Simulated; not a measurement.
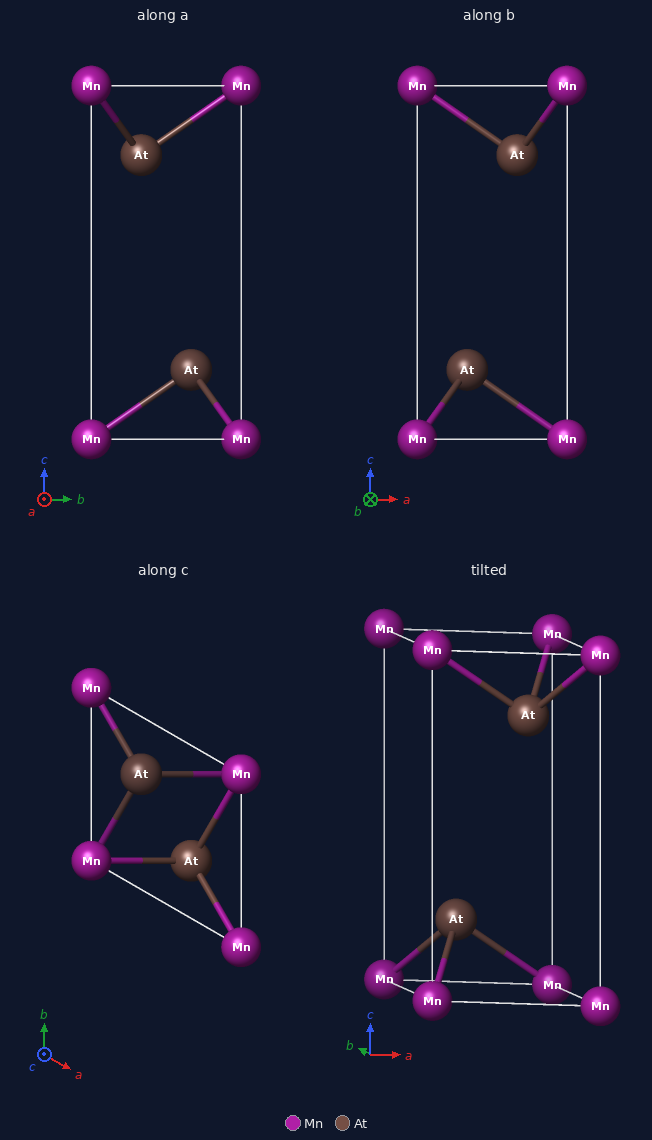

Crystal structure, ball-and-stick style, seen along the a axis, along the b axis, along the c axis and slightly off an axis. The conventional unit cell is outlined; an atom on or near a face, edge or corner is repeated at each equivalent position.

Lattice parameters: a = 4.2841 Å, b = 4.2841 Å, c = 8.7615 Å, α = 90.000°, β = 90.000°, γ = 120.000°.

### Transcribe the picture into a CIF in P1 with every atom of the cell, with free fractional coordinates to two decimals.

```cif
data_structure
_symmetry_space_group_name_H-M 'P 1'
_symmetry_Int_Tables_number 1
_cell_length_a 4.2841
_cell_length_b 4.2841
_cell_length_c 8.7615
_cell_angle_alpha 90.000
_cell_angle_beta 90.000
_cell_angle_gamma 120.000
_cell_volume 139.26
loop_
_atom_site_label
_atom_site_type_symbol
_atom_site_fract_x
_atom_site_fract_y
_atom_site_fract_z
_atom_site_occupancy
Mn1 Mn 0.00 0.00 0.00 1
At1 At 0.3333 0.6667 0.20 1
At2 At 0.6667 0.3333 0.80 1
```

The cell started as a structure type filled with these elements by a generator (whether the compound takes this form wasn't checked). It was relaxed at fixed volume with DFT PBE, scalar-relativistic, plane waves, PAW.

Timing: the PBE fixed-volume relaxation behind this (3 atoms in its input) took 47 s (wall time) on 2 threads of Arm Neoverse N1, with a peak memory of 0.79 GiB. Launch command: `dft run input.yaml --threads 2 --pin off --max-ram 3072MiB --backend cpu --events-out ev --progress --plain --runs-dir out`. The host was shared with other jobs. The program was a development build.
